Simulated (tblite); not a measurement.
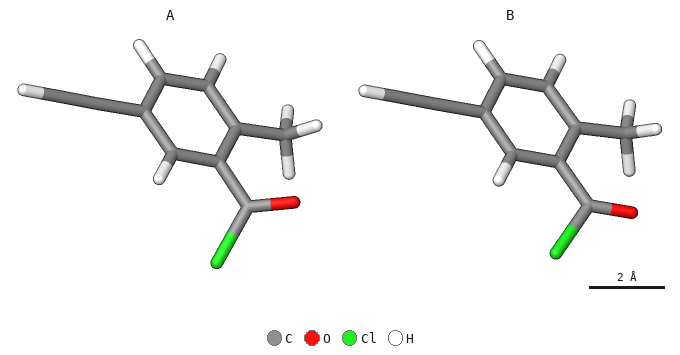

Two geometries of C$_{10}$H$_{7}$ClO, drawn at one scale. One is the start of a relaxation, the other its converged end. Style: stick. Shown at a tilt.

Method: GFN2-xTB geometry optimisation, gas phase in tblite 0.8.0. 

Question: Which one is relaxed?

Answer: Structure B is the relaxed one. The largest move after the best rigid fit is that of the Cl atom, 0.56 Å. Largest moves by element: Cl 0.56 Å, O 0.51 Å, H 0.19 Å, C 0.09 Å. Among the contacts that change: C–O 1.238 → 1.190 Å, C–Cl 1.753 → 1.787 Å, C–C 1.492 → 1.462 Å, C–C 1.410 → 1.391 Å. Among the angles between lasting bonds that change: C–C–O 118.2° → 128.5°, O–C–Cl 123.1° → 117.4°, C–C–Cl 118.7° → 114.1°. Groups turn about C–C by about 25°. Over 72 geometry steps the energy falls by 27.4 kJ/mol. Cost: 0.74 s on 1 thread of Arm Neoverse V1, on a shared host.
